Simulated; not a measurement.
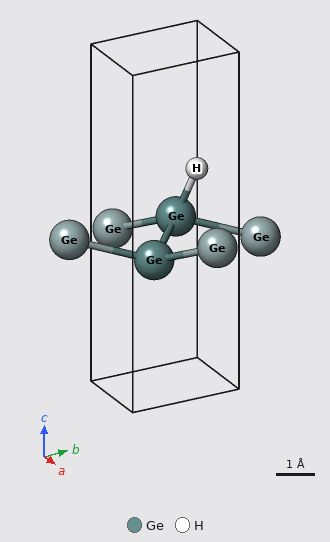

*The structure as given in the input (ball-and-stick view of the cell of the calculation, with the vacuum cut short, seen slightly off an axis; neighbours outside the cell are drawn fainter). An atom can appear more than once, as a periodic image.*

Near neighbours in the periodic cell (some may lie outside the picture): Ge has 3 Ge at 2.42 Å and 1 H at 1.61 Å; Ge has 3 Ge at 2.42 Å; H has 1 Ge at 1.61 Å.

## Geometry relaxation, with input and output: Ge₂H (part 1 of 2)

Ge₂H (slab, 3 atoms in the cell), computed with DFT PBE+D3(BJ), scalar-relativistic, plane waves, PAW, PAW set soft_1, spin-polarised.

The input holds or restrains some coordinates. Forces given for the steps count only the free coordinates.

### Input
```yaml
crystal:
  lattice:
    - [4.0226895355, 0.0, 0.0]
    - [-2.0113447678, 3.4837513293, 0.0]
    - [0.0, 0.0, 16.1842610144]
  atoms:
    - { symbol: Ge, position: [0.3333333333, 0.6666666667, 0.289433111] }
    - { symbol: Ge, position: [0.6666666667, 0.3333333333, 0.2471537005] }
    - { symbol: H, position: [0.5555555556, 0.7777777778, 0.3766158504], spin: 1.0 }
basis:
  ecutwfc: 420
kpoints:
  mp_grid: { grid: [9, 9, 1] }
hamiltonian:
  xc: pbe
  pseudopotentials: { kind: paw, paw: { folder: soft_1 } }
  dispersion: d3bj
scf:
  occupations: { method: gaussian, width: 0.1 }
output:
  forces: true
  eigenvalues: true
  populations: true
  write_density: true
  write_potential: true
  elf: true
  volumetric_format: npy
magnetization:
  spin_polarized: true
relax:
  adjacent_minimum: "off"
  f_tol: 0.025
  max_steps: 16
  constraints: [{ sites: [0, 1] }, { sites: [2], fix: xy }]
efield:
  axis: 3
  dipole_correction: true
  ramp_width: 0.04
```

Hardware: 1 thread of Intel Xeon (Granite Rapids), 32 GiB of memory available, shared host.

Launched with:
```bash
dft run input.yaml --threads 1 --pin off --max-ram 3072MiB --backend cpu --events-out ev --progress --plain --runs-dir out
```

### Log
```
Engine: dft, x86_64-unknown-linux-gnu
Pseudopotentials: kind: paw
Pseudopotential: Ge, paw, valence charge 14, recommended cutoff 420 eV (normal), [file]
Pseudopotential: H, paw, valence charge 1, recommended cutoff 420 eV (normal), [file]
Functional definition: PBE
  parameter kappa = 0.804
  parameter beta = 0.06672455060314922
  exchange = pbe_x(kappa = kappa, mu = beta*pi^2/3)
  correlation = pbe_c(beta = beta)
Crystal: 3 atoms, lattice volume = 226.807 Å³
Basis set: ecut = 420 eV, 4447 PW (Γ), exchange–correlation on 54×54×240 points (8 copies of the dense FFT grid, shifted against one another)
Bands: 19, of which v1, the nominal top of the filled ones, is band 15 counted from 1 (14 counted from 0)
Symmetry: 2 space group operations
k-points: 25 of 81 (time reversal used)
Non-local potential: Ge, projectors of the file, l = 0: 2, l = 1: 2, l = 2: 3, l = 3: 1
Non-local potential: H, projectors of the file, l = 0: 2, l = 1: 1
PAW form: soft (Blöchl's): semilocal exchange-correlation on the pseudo side does not see the compensation charge
PAW one-centre angular grid: Ge, 590 points (default); XC on 64 Gauss nodes
PAW one-centre angular grid: H, 110 points (default); XC on 64 Gauss nodes
Initial density: superposition of atomic densities (neutral atoms: chi_scale 0, normalization atom)
Starting moments: Σ|m| = 1 μB on 1 of 3 sites
Initial wavefunctions: pseudopotential atomic-orbital guess
Functional: x = pbe(κ = 0.804, μ = 0.2195149727645171), c = pbe(β = 0.06672455060314922)
iter 1 solved again at ethr=3.10e-3 eV; its pass at ethr=3.10e-3 eV (dr2=8.98e-1 eV) is discarded
SCF iter   1: F=—  HF=-8603.981471 eV  |F-HF|=—  |Δ(HF+E_count)|=         —  Δρ=1.54e-2 (↑9.55e-3 ↓1.54e-2)  dr2=9.02e-1  dr2_m=1.44e-1  M=0.537 μB ∫|m|=0.646 μB  β_m=0.30  ethr=3.10e-3  p=-0.000 e·Å  D=-2.37e-7 V/Å  ΔV_dip=0.00 eV  dr2_dipole=1.46e-3  V_vac-E_F(+/−)=5.66/5.66 eV  ⟨swp⟩=1.0  Hψ=6678  notcnv=0
efield: sawtooth ramp at fractional position 0.7919 (placed from the atoms, in the widest stretch of the axis that holds none; the zero of the levels goes with the place), width 0.0400; the density the first Hamiltonian is built on has a dipole p = -0.000 e·Å; the dipole correction subtracts the counter field D = -2.37e-7 V/Å, which shifts the + side's vacuum level by +0.00 eV against the − side's; the planar-averaged density in the ramp window peaks in size at 2.2e-6 e/Å³
preconditioner: auto → LDOS  [metal: Δε(μ)=0.039 eV  Ē_g=9.274 eV  σ=0.100 eV  W_gap=0.21  n_scr=26 (ndim 8)  ℏωp=7.4 eV  f_vac=0.674  D(μ)=1.54/eV (n_scr^D=4)]
spin=Collinear: LDOS preconditioning applied to the charge; magnetization (m = ρ↑ − ρ↓) channel mixes plain (no charge-response kernel on spin).
SCF iter   2: F=—  HF=-8604.227099 eV  |F-HF|=—  |Δ(HF+E_count)|=   2.46e-1  Δρ=1.32e-2 (↑6.63e-3 ↓1.32e-2)  dr2=5.95e-1  dr2_m=1.01e-1  M=0.517 μB ∫|m|=0.595 μB  β_m=0.30  ethr=3.10e-3  p=0.018 e·Å  D=1.44e-2 V/Å  ΔV_dip=-0.23 eV  dr2_dipole=1.34e-2  V_vac-E_F(+/−)=5.25/5.48 eV  ⟨swp⟩=2.6  Hψ=1335  notcnv=0  κ⁻¹=1.0e0(r=1)
SCF iter   3: F=—  HF=-8604.283142 eV  |F-HF|=—  |Δ(HF+E_count)|=   5.60e-2  Δρ=9.40e-3 (↑3.58e-3 ↓9.40e-3)  dr2=2.21e-1  dr2_m=6.79e-2  M=0.503 μB ∫|m|=0.563 μB  β_m=0.30  ethr=2.05e-3  p=0.036 e·Å  D=2.90e-2 V/Å  ΔV_dip=-0.47 eV  dr2_dipole=2.04e-2  V_vac-E_F(+/−)=4.67/5.14 eV  ⟨swp⟩=3.1  Hψ=1555  notcnv=0  defer=8  κ⁻¹=8.5e-2(r=2)
SCF iter   4: F=—  HF=-8604.328016 eV  |F-HF|=—  |Δ(HF+E_count)|=   4.49e-2  Δρ=6.31e-3 (↑3.22e-3 ↓6.31e-3)  dr2=5.64e-2  dr2_m=4.48e-2  M=0.495 μB ∫|m|=0.542 μB  β_m=0.30  ethr=7.62e-4  p=0.033 e·Å  D=2.62e-2 V/Å  ΔV_dip=-0.42 eV  dr2_dipole=1.03e-2  V_vac-E_F(+/−)=4.40/4.82 eV  ⟨swp⟩=2.6  Hψ=1514  notcnv=0  defer=8  κ⁻¹=4.7e-3(r=3)
SCF iter   5: F=—  HF=-8604.366920 eV  |F-HF|=—  |Δ(HF+E_count)|=   3.89e-2  Δρ=4.66e-3 (↑2.91e-3 ↓4.66e-3)  dr2=1.93e-2  dr2_m=2.89e-2  M=0.494 μB ∫|m|=0.531 μB  β_m=0.30  ethr=1.94e-4  p=0.021 e·Å  D=1.65e-2 V/Å  ΔV_dip=-0.27 eV  dr2_dipole=3.86e-3  V_vac-E_F(+/−)=4.42/4.69 eV  ⟨swp⟩=2.1  Hψ=1248  notcnv=0  defer=8  κ⁻¹=5.8e-4(r=4)
SCF iter   6: F=—  HF=-8604.390559 eV  |F-HF|=—  |Δ(HF+E_count)|=   2.36e-2  Δρ=3.05e-3 (↑3.05e-3 ↓3.00e-3)  dr2=1.01e-3  dr2_m=1.88e-2  M=0.486 μB ∫|m|=0.516 μB  β_m=0.30  ethr=6.65e-5  p=0.002 e·Å  D=1.75e-3 V/Å  ΔV_dip=-0.03 eV  dr2_dipole=1.53e-4  V_vac-E_F(+/−)=4.48/4.51 eV  ⟨swp⟩=2.5  Hψ=1379  notcnv=0  defer=8  κ⁻¹=2.5e-5(r=5)
SCF iter   7: F=—  HF=-8604.405510 eV  |F-HF|=—  |Δ(HF+E_count)|=   1.50e-2  Δρ=2.40e-3 (↑2.39e-3 ↓2.40e-3)  dr2=4.01e-4  dr2_m=1.19e-2  M=0.491 μB ∫|m|=0.516 μB  β_m=0.30  ethr=3.47e-6  p=-0.001 e·Å  D=-6.07e-4 V/Å  ΔV_dip=0.01 eV  dr2_dipole=8.99e-5  V_vac-E_F(+/−)=4.49/4.48 eV  ⟨swp⟩=3.2  Hψ=2103  notcnv=0  defer=7  κ⁻¹=1.3e-5(r=6)
SCF iter   8: F=—  HF=-8604.414784 eV  |F-HF|=—  |Δ(HF+E_count)|=   9.27e-3  Δρ=1.95e-3 (↑1.87e-3 ↓1.95e-3)  dr2=2.24e-4  dr2_m=7.56e-3  M=0.498 μB ∫|m|=0.518 μB  β_m=0.30  ethr=1.38e-6  p=-0.003 e·Å  D=-2.78e-3 V/Å  ΔV_dip=0.04 eV  dr2_dipole=4.51e-5  V_vac-E_F(+/−)=4.50/4.46 eV  ⟨swp⟩=2.6  Hψ=1305  notcnv=0  defer=7  κ⁻¹=1.1e-5(r=7)
SCF iter   9: F=—  HF=-8604.420677 eV  |F-HF|=—  |Δ(HF+E_count)|=   5.89e-3  Δρ=1.53e-3 (↑1.53e-3 ↓1.52e-3)  dr2=3.67e-5  dr2_m=4.82e-3  M=0.505 μB ∫|m|=0.522 μB  β_m=1.20  ethr=7.73e-7  p=-0.006 e·Å  D=-4.73e-3 V/Å  ΔV_dip=0.08 eV  dr2_dipole=2.03e-6  V_vac-E_F(+/−)=4.52/4.44 eV  ⟨swp⟩=3.5  Hψ=1844  notcnv=0  defer=7
Mixer restart at iter 9: flushing history
spin-set hold released at iteration 9 (site moments contracting): the magnetisation degrees of freedom join the quasi-Newton model from the next iteration; the mixer history was flushed
SCF iter  10: F=—  HF=-8604.430620 eV  |F-HF|=—  |Δ(HF+E_count)|=   9.94e-3  Δρ=4.53e-4 (↑3.59e-4 ↓4.53e-4)  dr2=2.07e-4  dr2_m=3.24e-4  M=0.539 μB ∫|m|=0.549 μB  β_m=0.34  ethr=5.39e-8  p=-0.006 e·Å  D=-4.78e-3 V/Å  ΔV_dip=0.08 eV  dr2_dipole=3.04e-5  V_vac-E_F(+/−)=4.52/4.44 eV  ⟨swp⟩=22.1  Hψ=12445  notcnv=0
density mixer auto → msr1: a metal under ldos (density of states about μ 0.95 of a free-electron gas's, 26 screened modes)
SCF iter  11: F=—  HF=-8604.431678 eV  |F-HF|=—  |Δ(HF+E_count)|=   1.06e-3  Δρ=3.23e-4 (↑2.81e-4 ↓3.23e-4)  dr2=1.91e-4  dr2_m=1.71e-4  M=0.556 μB ∫|m|=0.565 μB  β_m=0.67  ethr=1.26e-7  p=-0.006 e·Å  D=-4.91e-3 V/Å  ΔV_dip=0.08 eV  dr2_dipole=2.78e-5  V_vac-E_F(+/−)=4.52/4.44 eV  ⟨swp⟩=3.1  Hψ=1876  notcnv=0
SCF iter  12: F=—  HF=-8604.433123 eV  |F-HF|=—  |Δ(HF+E_count)|=   1.44e-3  Δρ=2.67e-4 (↑2.33e-4 ↓2.67e-4)  dr2=1.08e-4  dr2_m=1.17e-4  M=0.611 μB ∫|m|=0.620 μB  β_m=0.83  ethr=1.26e-7  p=-0.007 e·Å  D=-5.28e-3 V/Å  ΔV_dip=0.09 eV  dr2_dipole=1.05e-5  V_vac-E_F(+/−)=4.54/4.45 eV  ⟨swp⟩=3.0  Hψ=1897  notcnv=0
SCF iter  13: F=—  HF=-8604.433968 eV  |F-HF|=—  |Δ(HF+E_count)|=   8.45e-4  Δρ=2.75e-4 (↑2.43e-4 ↓2.75e-4)  dr2=1.12e-4  dr2_m=1.25e-4  M=0.657 μB ∫|m|=0.667 μB  β_m=0.57  ethr=1.26e-7  p=-0.007 e·Å  D=-5.40e-3 V/Å  ΔV_dip=0.09 eV  dr2_dipole=6.59e-6  V_vac-E_F(+/−)=4.55/4.47 eV  ⟨swp⟩=3.0  Hψ=1803  notcnv=0
SCF iter  14: F=-8604.436085 eV  HF=-8604.435763 eV  |F-HF|=3.22e-4  |Δ(HF+E_count)|=   1.79e-3  Δρ=3.08e-4 (↑2.77e-4 ↓3.08e-4)  dr2=1.51e-4  dr2_m=1.53e-4  M=0.749 μB ∫|m|=0.760 μB  β_m=0.47  ethr=1.26e-7  p=-0.007 e·Å  D=-5.35e-3 V/Å  ΔV_dip=0.09 eV  dr2_dipole=4.29e-6  V_vac-E_F(+/−)=4.57/4.49 eV  ⟨swp⟩=3.0  Hψ=1913  notcnv=0  defer=2
SCF iter  15: F=-8604.438096 eV  HF=-8604.437967 eV  |F-HF|=1.29e-4  |Δ(HF+E_count)|=   2.20e-3  Δρ=2.32e-4 (↑2.17e-4 ↓2.32e-4)  dr2=1.52e-4  dr2_m=7.73e-5  M=0.853 μB ∫|m|=0.866 μB  β_m=0.98  ethr=1.26e-7  p=-0.006 e·Å  D=-5.11e-3 V/Å  ΔV_dip=0.08 eV  dr2_dipole=1.31e-6  V_vac-E_F(+/−)=4.60/4.51 eV  ⟨swp⟩=3.1  Hψ=1952  notcnv=0  defer=6
SCF iter  16: F=-8604.438452 eV  HF=-8604.438416 eV  |F-HF|=3.59e-5  |Δ(HF+E_count)|=   4.49e-4  Δρ=1.09e-4 (↑9.94e-5 ↓1.09e-4)  dr2=3.28e-5  dr2_m=1.72e-5  M=0.881 μB ∫|m|=0.895 μB  β_m=0.88  ethr=1.26e-7  p=-0.005 e·Å  D=-4.23e-3 V/Å  ΔV_dip=0.07 eV  dr2_dipole=1.20e-6  V_vac-E_F(+/−)=4.60/4.53 eV  ⟨swp⟩=3.0  Hψ=1896  notcnv=0  defer=9
SCF iter  17: F=-8604.438502 eV  HF=-8604.438484 eV  |F-HF|=1.71e-5  |Δ(HF+E_count)|=   6.83e-5  Δρ=7.72e-5 (↑5.99e-5 ↓7.72e-5)  dr2=1.33e-5  dr2_m=8.58e-6  M=0.887 μB ∫|m|=0.902 μB  β_m=0.60  ethr=5.39e-8  p=-0.005 e·Å  D=-4.10e-3 V/Å  ΔV_dip=0.07 eV  dr2_dipole=1.98e-6  V_vac-E_F(+/−)=4.60/4.54 eV  ⟨swp⟩=11.5  Hψ=8044  notcnv=0
SCF iter  18: F=-8604.438455 eV  HF=-8604.438376 eV  |F-HF|=7.87e-5  |Δ(HF+E_count)|=   1.08e-4  Δρ=1.32e-4 (↑1.23e-4 ↓1.32e-4)  dr2=8.67e-6  dr2_m=3.21e-5  M=0.920 μB ∫|m|=0.937 μB  β_m=0.87  ethr=4.60e-8  p=-0.005 e·Å  D=-3.88e-3 V/Å  ΔV_dip=0.06 eV  dr2_dipole=1.73e-7  V_vac-E_F(+/−)=4.61/4.55 eV  ⟨swp⟩=16.8  Hψ=10325  notcnv=0  recentre
SCF iter  19: F=-8604.438548 eV  HF=-8604.438548 eV  |F-HF|=5.19e-7  |Δ(HF+E_count)|=   1.72e-4  Δρ=1.24e-5 (↑8.75e-6 ↓1.24e-5)  dr2=1.61e-6  dr2_m=9.91e-8  M=0.900 μB ∫|m|=0.915 μB  β_m=0.93  ethr=2.99e-8  p=-0.005 e·Å  D=-4.15e-3 V/Å  ΔV_dip=0.07 eV  dr2_dipole=2.48e-7  V_vac-E_F(+/−)=4.61/4.54 eV  ⟨swp⟩=15.1  Hψ=9734  notcnv=0
SCF iter  20: F=-8604.438549 eV  HF=-8604.438549 eV  |F-HF|=2.10e-7  |Δ(HF+E_count)|=   8.50e-7  Δρ=6.88e-6 (↑6.88e-6 ↓5.89e-6)  dr2=2.59e-7  dr2_m=5.17e-8  M=0.902 μB ∫|m|=0.917 μB  β_m=0.76  ethr=5.57e-9  p=-0.005 e·Å  D=-4.19e-3 V/Å  ΔV_dip=0.07 eV  dr2_dipole=2.47e-8  V_vac-E_F(+/−)=4.61/4.54 eV  ⟨swp⟩=13.0  Hψ=7545  notcnv=0
SCF iter  21: F=-8604.438549 eV  HF=-8604.438549 eV  |F-HF|=7.79e-8  |Δ(HF+E_count)|=   3.20e-8  Δρ=3.86e-6 (↑3.86e-6 ↓3.58e-6)  dr2=1.79e-8  dr2_m=2.59e-8  M=0.902 μB ∫|m|=0.917 μB  ethr=8.95e-10  p=-0.005 e·Å  D=-4.22e-3 V/Å  ΔV_dip=0.07 eV  dr2_dipole=1.58e-9  V_vac-E_F(+/−)=4.61/4.54 eV  ⟨swp⟩=10.6  Hψ=7086  notcnv=0
at 2 of the mixer's solves, the last at iteration 14, it left a direction of its history that read negative out of its fit and stepped the other way along it
SCF 1 converged in 21 iterations: F = -8604.438549 eV  dr2 = 1.79e-8
  greatest PAW one-centre occupation: 0.998 electrons in one spin orbital (limit 2), on the Ge atom at site 1 (counted from 0), in its partial waves of l = 2
relax step   1: F+E_penalty+E_count = -8604.43854913 eV  Δ(F+E_penalty+E_count) = +0.000e0 eV  max|allowed force component| = 8.037e-3 eV/Å  Δτ_max = 0.0000 Å  (21 SCF iters, dr2 threshold 1.56e-5 eV, accepted)
Initial density: handed on by an earlier stage of this run
Starting moments: Σ|m| = 1 μB on 1 of 3 sites; this step starts from the density that it was given
Initial wavefunctions: those handed on with the density
iter 1 solved again at ethr=6.18e-11 eV; its pass at ethr=3.10e-3 eV (dr2=1.79e-8 eV) is discarded
```
